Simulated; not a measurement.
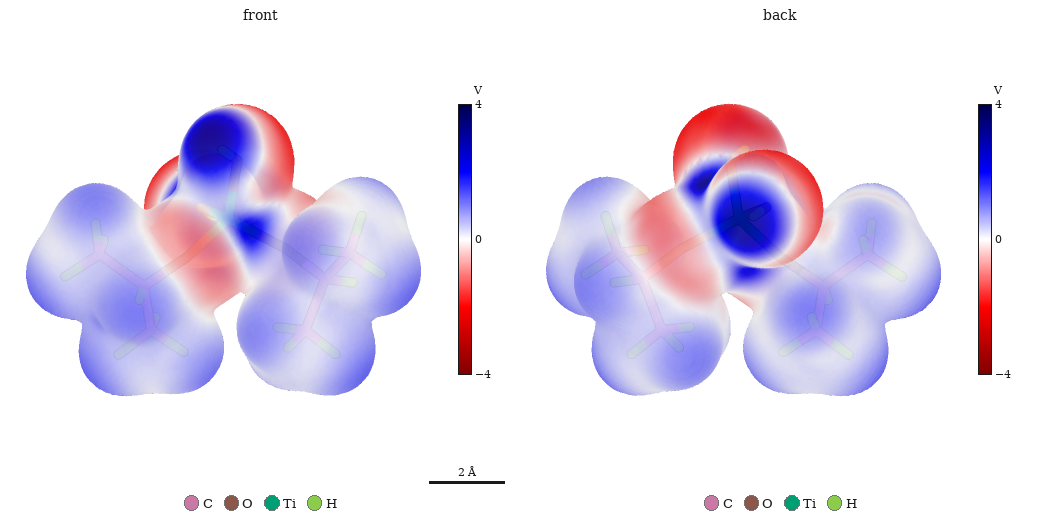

Figure. C6H16O4Ti (SMILES CC(C)[O][Ti]([OH])([OH])[O]C(C)C). The electrostatic potential painted on the density surface at 0.004 e/bohr³, seen from the front and from behind; the colour scale runs from red (negative) to blue (positive).

Geometry: PBE0-D4/def2-TZVP.

Level of theory: RKS PBE0-D4/def2-TZVPP.

Input file:

```
crystal:
  periodic: [false, false, false]
  atoms:
    - {symbol: C, position_ang: [-0.125183, 1.044591, -2.426747]}
    - {symbol: C, position_ang: [-0.024942, 2.207561, -1.458811]}
    - {symbol: C, position_ang: [1.356211, 2.833413, -1.447012]}
    - {symbol: O, position_ang: [-0.368627, 1.786816, -0.164847]}
    - {symbol: Ti, position_ang: [-0.062371, 0.769703, 1.262076]}
    - {symbol: O, position_ang: [1.254264, 1.506996, 2.272917]}
    - {symbol: O, position_ang: [-1.594585, 0.620486, 2.222276]}
    - {symbol: O, position_ang: [0.464206, -0.850145, 0.747825]}
    - {symbol: C, position_ang: [0.140114, -2.216797, 0.662317]}
    - {symbol: C, position_ang: [-1.070251, -2.403359, -0.232038]}
    - {symbol: C, position_ang: [-0.078579, -2.782339, 2.052032]}
    - {symbol: H, position_ang: [0.094605, 1.371096, -3.445987]}
    - {symbol: H, position_ang: [0.587974, 0.263208, -2.150928]}
    - {symbol: H, position_ang: [-1.129591, 0.616982, -2.409719]}
    - {symbol: H, position_ang: [-0.757952, 2.973800, -1.746480]}
    - {symbol: H, position_ang: [2.108539, 2.084477, -1.184222]}
    - {symbol: H, position_ang: [1.603598, 3.240195, -2.430477]}
    - {symbol: H, position_ang: [1.404560, 3.639308, -0.713071]}
    - {symbol: H, position_ang: [2.081503, 1.107145, 2.541504]}
    - {symbol: H, position_ang: [-2.454229, 0.989634, 2.017854]}
    - {symbol: H, position_ang: [1.003030, -2.717058, 0.202153]}
    - {symbol: H, position_ang: [-0.891215, -1.969052, -1.217197]}
    - {symbol: H, position_ang: [-1.941774, -1.914201, 0.211709]}
    - {symbol: H, position_ang: [-1.297124, -3.464703, -0.357451]}
    - {symbol: H, position_ang: [-0.923143, -2.280934, 2.531898]}
    - {symbol: H, position_ang: [-0.289598, -3.853307, 2.003885]}
    - {symbol: H, position_ang: [0.808863, -2.633912, 2.670342]}
basis:
  gaussian: {orbitals: def2-TZVPP}
hamiltonian: {xc: pbe0, dispersion: d4}
output: {orbitals: {seedname: orbitals}}
```

Command:

```sh
dft run in.yaml --threads 10 --pin off --events-out ev --progress --plain --max-ram 110592MiB --backend cuda --devices 0, --max-vram 75GiB
```

### Describe the electrostatic potential map.

The most negative region (about −1.8 V) lies over O6, the most positive (about +3.0 V) over Ti5, H19 and H20. O6 is a likely acceptor of a hydrogen bond.

Time and hardware: the PBE0-D4/def2-TZVPP single point behind this (27 atoms in its input) took 2.3 s of wall time on one NVIDIA H100 GPU, with 10 threads of AMD EPYC 7R13. The host was shared with other jobs. The program was a development build.
